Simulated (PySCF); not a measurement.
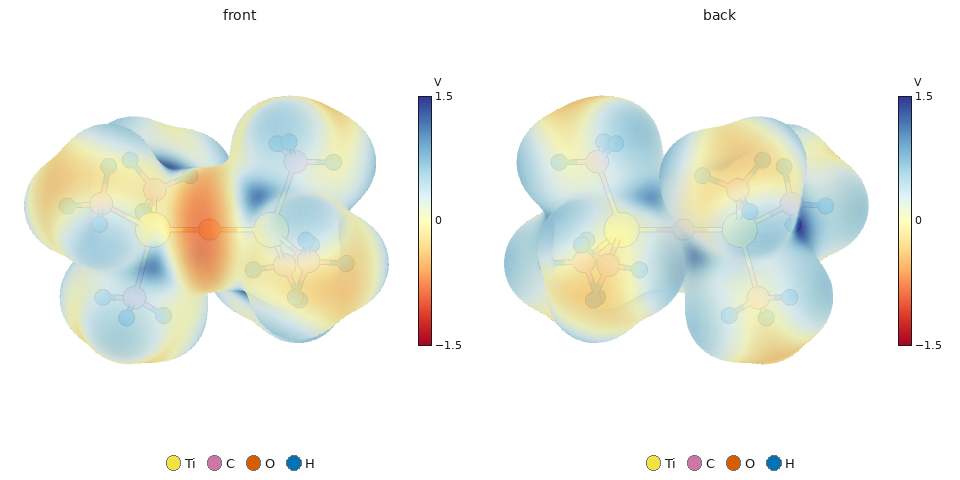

Figure 1: C₆H₁₈OTi₂. The molecular electrostatic potential painted on the density surface at 0.002 e/bohr³, seen from the front and from behind; red is negative and blue positive.

Geometry: PBE0-D3(BJ)/def2-SVP.

Method: wB97X-D/def2-SVPD, SCF density, gas phase (PySCF 2.14.0).

```yaml
atoms:
  - { symbol: Ti, position_ang: [-0.1666, 1.4650, -0.8576] }
  - { symbol: C, position_ang: [-2.0219, 1.3525, -1.7417] }
  - { symbol: C, position_ang: [0.2063, 3.4454, -0.4415] }
  - { symbol: C, position_ang: [1.2423, 0.7838, -2.1969] }
  - { symbol: O, position_ang: [-0.1434, 0.4719, 0.6267] }
  - { symbol: Ti, position_ang: [0.0790, -1.2041, 1.2013] }
  - { symbol: C, position_ang: [-0.9513, -1.5459, 2.9485] }
  - { symbol: C, position_ang: [2.0716, -1.5652, 1.5713] }
  - { symbol: C, position_ang: [-0.5642, -2.5464, -0.2224] }
  - { symbol: H, position_ang: [-2.3412, 0.3017, -1.8465] }
  - { symbol: H, position_ang: [-2.7571, 1.8908, -1.1191] }
  - { symbol: H, position_ang: [-1.9831, 1.8198, -2.7412] }
  - { symbol: H, position_ang: [1.2184, 3.5638, -0.0183] }
  - { symbol: H, position_ang: [0.1366, 4.0218, -1.3812] }
  - { symbol: H, position_ang: [-0.5329, 3.8345, 0.2785] }
  - { symbol: H, position_ang: [0.7470, 0.5643, -3.1593] }
  - { symbol: H, position_ang: [1.9808, 1.5907, -2.3542] }
  - { symbol: H, position_ang: [1.7720, -0.1192, -1.8527] }
  - { symbol: H, position_ang: [-2.0187, -1.2938, 2.8317] }
  - { symbol: H, position_ang: [-0.8555, -2.6149, 3.2094] }
  - { symbol: H, position_ang: [-0.5238, -0.9360, 3.7625] }
  - { symbol: H, position_ang: [2.1973, -2.6032, 1.9263] }
  - { symbol: H, position_ang: [2.4438, -0.8708, 2.3437] }
  - { symbol: H, position_ang: [2.6628, -1.4250, 0.6500] }
  - { symbol: H, position_ang: [-1.5397, -2.9503, 0.1027] }
  - { symbol: H, position_ang: [0.1644, -3.3747, -0.2747] }
  - { symbol: H, position_ang: [-0.6754, -2.1022, -1.2248] }
```

Q: Describe the electrostatic potential map.

A: The most negative region (about −0.8 V) lies over O5, the most positive (about +1.2 V) over Ti1 and Ti6.

Q: What dipole moment does the calculation give?

A: Its dipole moment is 0.28 D.

Timing: the TDDFT wB97X-D/def2-SVPD run behind this (27 atoms in its input) took 3.6 min of wall time on 2 threads of Intel Xeon Platinum 8259CL, with a peak memory of 3 GiB. The host was shared with other jobs, which can slow a run.
